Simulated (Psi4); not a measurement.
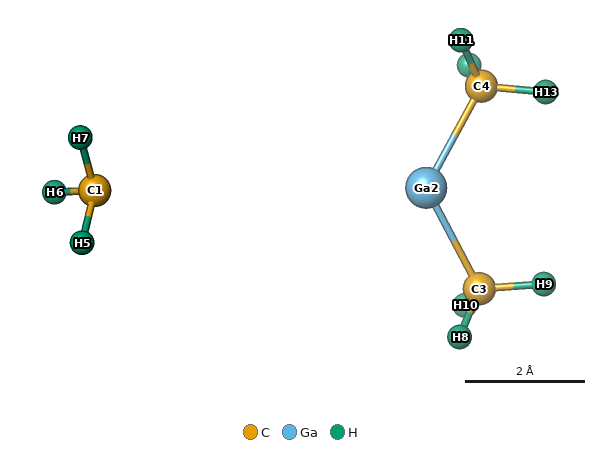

*The structure as given in the input (ball-and-stick view, seen at a tilt; atoms are numbered from 1 in the order of the input). Sticks mark near contacts.*

Single-point calculation of C$_{3}$H$_{9}$Ga (part 1 of 2)

C$_{3}$H$_{9}$Ga, computed with PBE0/def2-TZVP, UKS, dispersion D4 (Psi4 1.11).

Output:
```
Psi4 1.11 release

   => Loading Basis Set <=

    Name: DEF2-TZVP
    Role: ORBITAL
    Keyword: BASIS

         ---------------------------------------------------------
                                   SCF
                              UHF Reference
                        1 Threads,   1525 MiB Core
         ---------------------------------------------------------

  ==> Geometry <==

    Molecular point group: c1
    Full point group: C1

    Geometry (in Bohr), charge = 0, multiplicity = 1:

       Center              X                  Y                   Z               Mass
    ------------   -----------------  -----------------  -----------------  -----------------
         C           -2.141603565357     8.668299816589    -4.966188321959    12.000000000000
         GA           0.225635564643    -0.844420863411     0.457552428041    68.925573500000
         C            2.820890944643    -0.847860163411     3.142664278041    12.000000000000
         C           -1.693872635357    -3.956610823411    -0.297922281959    12.000000000000
         H           -0.473750185357     9.864118506589    -5.184527271959     1.007825032230
         H           -3.525431105357     9.750848326589    -3.871281001959     1.007825032230
         H           -2.965051715357     8.322101996589    -6.825830001959     1.007825032230
         H            4.338057564643     0.494563476589     2.748788658041     1.007825032230
         H            3.640748624643    -2.718896903411     3.431565608041     1.007825032230
         H            1.951087804643    -0.274177113411     4.931554618041     1.007825032230
         H           -2.322867985357    -4.019482003411    -2.262235901959     1.007825032230
         H           -3.389826245357    -4.014776593411     0.888013138041     1.007825032230
         H           -0.603784125357    -5.659953253411     0.111449088041     1.007825032230

  Running in c1 symmetry.

  Rotational constants: A =      0.16372  B =      0.03063  C =      0.02618 [cm^-1]
  Rotational constants: A =   4908.08776  B =    918.27732  C =    784.84443 [MHz]
  Nuclear repulsion =  214.163165343044454

  Charge       = 0
  Multiplicity = 1
  Electrons    = 58
  Nalpha       = 29
  Nbeta        = 29

  ==> Algorithm <==

  SCF Algorithm Type is DF.
  DIIS enabled.
  MOM disabled.
  Fractional occupation disabled.
  Guess Type is SAD.
  Energy threshold   = 1.00e-06
  Density threshold  = 1.00e-06
  Integral threshold = 1.00e-12

  ==> Primary Basis <==

  Basis Set: DEF2-TZVP
    Blend: DEF2-TZVP
    Number of shells: 85
    Number of basis functions: 195
    Number of Cartesian functions: 217
    Spherical Harmonics?: true
    Max angular momentum: 3

   => Loading Basis Set <=

    Name: (DEF2-TZVP AUX)
    Role: JKFIT
    Keyword: DF_BASIS_SCF

  ==> Integral Setup <==

  DFHelper Memory: AOs need 0.155 GiB; user supplied 1.118 GiB.
  SCF_SUBTYPE=INCORE selected. In-core MEM_DF algorithm will be used.
  Using in-core AOs.

  ==> MemDFJK: Density-Fitted J/K Matrices <==

    J tasked:                   Yes
    K tasked:                   Yes
    wK tasked:                   No
    Memory [MiB]:              1144
    Algorithm:                 Core
    Schwarz Cutoff:           1E-12
    Mask sparsity (%):      23.3583
    Fitting Condition:        1E-10

   => Auxiliary Basis Set <=

  Basis Set: (DEF2-TZVP AUX)
    Blend: DEF2-UNIVERSAL-JKFIT
    Number of shells: 189
    Number of basis functions: 653
    Number of Cartesian functions: 818
    Spherical Harmonics?: true
    Max angular momentum: 5

  Minimum eigenvalue in the overlap matrix is 1.1136827740E-03.
  Reciprocal condition number of the overlap matrix is 1.5863597529E-04.
    Using symmetric orthogonalization.

  ==> Pre-Iterations <==

  SCF Guess: Superposition of Atomic Densities via on-the-fly atomic UHF (no occupation information).

   -------------------------
    Irrep   Nso     Nmo
   -------------------------
     A        195     195
   -------------------------
    Total     195     195
   -------------------------

  ==> Iterations <==

                           Total Energy        Delta E     RMS |[F,P]|

   @DF-UHF iter SAD: -2036.60310933043525   -2.03660e+03   0.00000e+00
  Mixing beta HOMO/LUMO orbitals (29,30)
   @DF-UHF iter   1: -2039.74653136751408   -3.14342e+00   1.57812e-02 ADIIS/DIIS
   @DF-UHF iter   2: -1973.01306585559291    6.67335e+01   4.80334e-02 ADIIS/DIIS
   @DF-UHF iter   3: -1910.41765988554266    6.25954e+01   6.69684e-02 ADIIS/DIIS
   @DF-UHF iter   4: -2018.56449708221248   -1.08147e+02   2.76382e-02 ADIIS/DIIS
   @DF-UHF iter   5: -2001.84446637641190    1.67200e+01   2.72914e-02 ADIIS/DIIS
   @DF-UHF iter   6: -2037.84233075122347   -3.59979e+01   9.64264e-03 ADIIS/DIIS
   @DF-UHF iter   7: -2041.37239280828544   -3.53006e+00   4.56965e-03 ADIIS/DIIS
   @DF-UHF iter   8: -2041.81288455121398   -4.40492e-01   9.67057e-04 ADIIS/DIIS
   @DF-UHF iter   9: -2041.83021128740575   -1.73267e-02   1.39382e-03 ADIIS/DIIS
   @DF-UHF iter  10: -2041.88609918936709   -5.58879e-02   4.16667e-04 ADIIS/DIIS
   @DF-UHF iter  11: -2041.89181174173018   -5.71255e-03   6.62747e-05 DIIS
   @DF-UHF iter  12: -2041.89203454441690   -2.22803e-04   2.01751e-05 DIIS
   @DF-UHF iter  13: -2041.89209422577960   -5.96814e-05   2.06615e-05 DIIS
   @DF-UHF iter  14: -2041.89207580103380    1.84247e-05   1.67321e-05 DIIS
   @DF-UHF iter  15: -2041.89204469556785    3.11055e-05   2.25256e-06 DIIS
   @DF-UHF iter  16: -2041.89204485763821   -1.62070e-07   1.77985e-06 DIIS
   @DF-UHF iter  17: -2041.89204500496453   -1.47326e-07   5.15549e-07 DIIS
  Energy and wave function converged.

    Negative totally symmetric eigenvalue detected: -0.275387
    Wavefunction unstable!
    Lowest UHF->UHF stability eigenvalues:
       A -0.275387

    Rotating orbitals by 0.5 * pi / 2 radians along unstable eigenvector.
    Running SCF again with the rotated orbitals.
   @DF-UHF iter  18: -2041.92170401381622   -2.04192e+03   1.17727e-03 ADIIS/DIIS
   @DF-UHF iter  19: -2042.03003888144121   -1.08335e-01   4.23707e-04 ADIIS/DIIS
   @DF-UHF iter  20: -2042.03811167612935   -8.07279e-03   2.14016e-04 ADIIS/DIIS
   @DF-UHF iter  21: -2042.03896353358937   -8.51857e-04   6.04777e-05 DIIS
   @DF-UHF iter  22: -2042.03908933892353   -1.25805e-04   2.28449e-05 DIIS
   @DF-UHF iter  23: -2042.03912530681305   -3.59679e-05   9.09285e-06 DIIS
   @DF-UHF iter  24: -2042.03913216836395   -6.86155e-06   2.91202e-06 DIIS
   @DF-UHF iter  25: -2042.03913276232811   -5.93964e-07   1.18652e-06 DIIS
   @DF-UHF iter  26: -2042.03913285671501   -9.43869e-08   5.58167e-07 DIIS
    Wavefunction stable under totally symmetric rotations.
    Lowest totally symmetric eigenvalue: 0.075772
    Lowest UHF->UHF stability eigenvalues:
       A 0.075772

    Stability analysis over.

  ==> Post-Iterations <==

   @Spin Contamination Metric:   1.012521690E+00
   @S^2 Expected:                0.000000000E+00
   @S^2 Observed:                1.012521690E+00
   @S   Expected:                0.000000000E+00
   @S   Observed:                0.000000000E+00

    Orbital Energies [Eh]
    ---------------------

    Alpha Occupied:

       1A   -378.790285     2A    -48.143189     3A    -42.472485
       4A    -42.469072     5A    -42.468608     6A    -11.243958
       7A    -11.192726     8A    -11.192693     9A     -6.369242
      10A     -4.466428    11A     -4.459865    12A     -4.457418
      13A     -1.178180    14A     -1.175248    15A     -1.173947
      16A     -1.171325    17A     -1.166727    18A     -0.949105
      19A     -0.915102    20A     -0.902640    21A     -0.560170
      22A     -0.554772    23A     -0.543714    24A     -0.538939
      25A     -0.532455    26A     -0.530842    27A     -0.492756
      28A     -0.431391    29A     -0.370432

    Alpha Virtual:

      30A      0.061683    31A      0.081782    32A      0.131058
      33A      0.141057    34A      0.161941    35A      0.202240
      36A      0.208549    37A      0.230186    38A      0.232576
      39A      0.233642    40A      0.246131    41A      0.250765
      42A      0.265217    43A      0.300375    44A      0.305305
      45A      0.316179    46A      0.318405    47A      0.324257
      48A      0.344090    49A      0.358418    50A      0.364398
      51A      0.384900    52A      0.385474    53A      0.396223
      54A      0.421804    55A      0.432833    56A      0.433913
      57A      0.449903    58A      0.450390    59A      0.503372
      60A      0.531267    61A      0.581640    62A      0.631445
      63A      0.643619    64A      0.648744    65A      0.659655
      66A      0.662968    67A      0.670345    68A      0.672015
      69A      0.674826    70A      0.706965    71A      0.787624
      72A      0.789313    73A      0.824868    74A      0.836281
      75A      0.900524    76A      0.932799    77A      0.940820
      78A      0.958756    79A      0.970069    80A      1.004226
      81A      1.078371    82A      1.089479    83A      1.095046
      84A      1.117678    85A      1.126394    86A      1.126506
      87A      1.147683    88A      1.173789    89A      1.205246
      90A      1.218551    91A      1.265207    92A      1.308411
      93A      1.333913    94A      1.343766    95A      1.438847
      96A      1.446388    97A      1.486470    98A      1.521871
      99A      1.568054   100A      1.613264   101A      1.705991
     102A      1.754398   103A      1.755077   104A      1.758192
     105A      1.768218   106A      1.809498   107A      1.819800
     108A      1.821391   109A      1.858852   110A      1.862378
     111A      1.880666   112A      1.890595   113A      1.979038
     114A      1.980858   115A      2.081327   116A      2.158272
     117A      2.236921   118A      2.251213   119A      2.262574
     120A      2.267938   121A      2.288313   122A      2.319167
     123A      2.357086   124A      2.360892   125A      2.363684
     126A      2.380874   127A      2.419738   128A      2.517602
     129A      2.536274   130A      2.536558   131A      2.602679
     132A      2.614848   133A      2.618784   134A      2.636410
     135A      2.668996   136A      2.684944   137A      2.707019
     138A      2.728729   139A      2.742002   140A      2.747414
     141A      2.809105   142A      2.829216   143A      2.845047
     144A      2.857467   145A      2.875774   146A      2.883683
     147A      2.895679   148A      2.924269   149A      2.939064
     150A      2.997534   151A      3.183258   152A      3.189761
     153A      3.201633   154A      3.294339   155A      3.294703
     156A      3.436948   157A      3.443246   158A      3.473235
     159A      3.487637   160A      3.498744   161A      3.521262
     162A      3.575308   163A      3.599772   164A      3.612206
     165A      3.616182   166A      3.650108   167A      3.655027
     168A      3.657576   169A      3.683024   170A      3.683897
     171A      3.756327   172A      3.806883   173A      3.811584
     174A      3.818399   175A      3.843756   176A      3.921570
     177A      3.922728   178A      3.941385   179A      3.985986
     180A      3.994626   181A      4.091507   182A      4.541307
     183A      4.557809   184A      4.612606   185A      4.618381
     186A      4.624392   187A      4.646666   188A      4.654980
     189A      4.743293   190A      4.744182   191A      4.970923
     192A      6.177476   193A     22.974865   194A     23.272519
     195A     23.337835

    Beta Occupied:

       1A   -378.791968     2A    -48.144076     3A    -42.472414
       4A    -42.471256     5A    -42.468847     6A    -11.217831
       7A    -11.196435     8A    -11.196393     9A     -6.373071
      10A     -4.467564    11A     -4.464989    12A     -4.458945
      13A     -1.180441    14A     -1.177257    15A     -1.173842
      16A     -1.172539    17A     -1.169596    18A     -0.925826
      19A     -0.911302    20A     -0.869844    21A     -0.548520
      22A     -0.542264    23A     -0.541644    24A     -0.537477
      25A     -0.536096    26A     -0.533154    27A     -0.533076
      28A     -0.397383    29A     -0.270553

    Beta Virtual:

      30A      0.055769    31A      0.090793    32A      0.128077
      33A      0.128424    34A      0.166643    35A      0.196988
      36A      0.204696    37A      0.225959    38A      0.234939
      39A      0.242726    40A      0.242927    41A      0.244065
      42A      0.260503    43A      0.284429    44A      0.299973
      45A      0.320941    46A      0.321365    47A      0.337179
      48A      0.340369    49A      0.347536    50A      0.351790
      51A      0.382589    52A      0.387778    53A      0.409176
      54A      0.412710    55A      0.426666    56A      0.430638
      57A      0.445937    58A      0.458338    59A      0.497150
      60A      0.526459    61A      0.578128    62A      0.612785
      63A      0.656058    64A      0.657679    65A      0.663163
      66A      0.666098    67A      0.670289    68A      0.671589
      69A      0.694381    70A      0.696105    71A      0.819340
      72A      0.829551    73A      0.833601    74A      0.835241
      75A      0.895197    76A      0.928277    77A      0.932289
      78A      0.961048    79A      0.992450    80A      1.016081
      81A      1.057403    82A      1.068150    83A      1.086039
      84A      1.108693    85A      1.115210    86A      1.144977
      87A      1.145640    88A      1.161457    89A      1.199635
      90A      1.212066    91A      1.250745    92A      1.296212
      93A      1.322012    94A      1.336728    95A      1.432258
      96A      1.434644    97A      1.476920    98A      1.514175
      99A      1.555551   100A      1.657973   101A      1.753099
     102A      1.766384   103A      1.767493   104A      1.771034
     105A      1.788416   106A      1.806781   107A      1.819640
     108A      1.821159   109A      1.856858   110A      1.860024
     111A      1.878941   112A      1.888669   113A      1.996981
     114A      1.998520   115A      2.072182   116A      2.153616
     117A      2.234264   118A      2.249569   119A      2.260739
     120A      2.268457   121A      2.286176   122A      2.333750
     123A      2.355247   124A      2.373048   125A      2.376005
     126A      2.379468   127A      2.416659   128A      2.511797
     129A      2.528666   130A      2.533939   131A      2.604834
     132A      2.611923   133A      2.620912   134A      2.627088
     135A      2.667392   136A      2.682388   137A      2.705589
     138A      2.726156   139A      2.739386   140A      2.742628
     141A      2.804902   142A      2.819245   143A      2.860454
     144A      2.872796   145A      2.873638   146A      2.881476
     147A      2.893165   148A      2.921816   149A      2.933443
     150A      3.028453   151A      3.180045   152A      3.186172
     153A      3.248586   154A      3.340375   155A      3.341932
     156A      3.431572   157A      3.437629   158A      3.467977
     159A      3.515787   160A      3.517367   161A      3.528065
     162A      3.569666   163A      3.607161   164A      3.612774
     165A      3.634796   166A      3.652614   167A      3.654138
     168A      3.661418   169A      3.679414   170A      3.680989
     171A      3.751439   172A      3.802183   173A      3.836110
     174A      3.841012   175A      3.847503   176A      3.917205
     177A      3.919670   178A      3.938058   179A      3.982614
     180A      3.991062   181A      4.078065   182A      4.555604
     183A      4.571826   184A      4.610662   185A      4.616921
     186A      4.622364   187A      4.653567   188A      4.661610
     189A      4.741608   190A      4.742485   191A      4.968250
     192A      6.174407   193A     22.995137   194A     23.269682
     195A     23.335054

    Final Occupation by Irrep:
              A
    DOCC [    29 ]
    SOCC [     0 ]
    NA   [    29 ]
    NB   [    29 ]

  @DF-UHF Final Energy: -2042.03913285671501

   => Energetics <=

    Nuclear Repulsion Energy =            214.1631653430444544
    One-Electron Energy =               -3270.7463399324551574
    Two-Electron Energy =                1014.5440417326956322
    Total Energy =                      -2042.0391328567150140

  UHF NO Occupations:
  HONO-2 :   27  A 1.9984560
  HONO-1 :   28  A 1.9980987
  HONO-0 :   29  A 1.0223625
  LUNO+0 :   30  A 0.9776375
  LUNO+1 :   31  A 0.0019013
  LUNO+2 :   32  A 0.0015440
  LUNO+3 :   33  A 0.0010889

Computation Completed

Properties will be evaluated at   0.000000,   0.000000,   0.000000 [a0]

Properties computed using the SCF density matrix

 Multipole Moments:

 ------------------------------------------------------------------------------------
     Multipole            Electronic (a.u.)      Nuclear  (a.u.)        Total (a.u.)
 ------------------------------------------------------------------------------------

 L = 1.  Multiply by 2.5417464519 to convert [e a0] to [Debye]
 Dipole X            :          2.4132308           -2.4436264           -0.0303956
 Dipole Y            :         -8.6502862            8.7502727            0.0999865
 Dipole Z            :          4.5303935           -4.5770558           -0.0466623
 Magnitude           :                                                    0.1144489

 ------------------------------------------------------------------------------------

	total time  =         20 seconds =       0.33 minutes

   => Loading Basis Set <=

    Name: DEF2-TZVP
    Role: ORBITAL
    Keyword: BASIS

   => PBE0-D4(BJ,EEQ)ATM: Empirical Dispersion <=

        a1 =       0.400856
        a2 =       5.029288
       alp =      16.000000
        s6 =       1.000000
        s8 =       1.200655
        s9 =       1.000000
        ga =       3.000000
        gc =       2.000000
        wf =       6.000000

         ---------------------------------------------------------
                                   SCF
                              UKS Reference
                        1 Threads,   1525 MiB Core
         ---------------------------------------------------------
```

Run time: the Psi4 run behind this (13 atoms in its input) took 43 s of wall time on one thread of Intel Xeon Platinum 8259CL (Skylake/Cascade Lake). Command: `psi4 input.dat output.dat -n 1`. The host was shared with other jobs, which can slow a run.
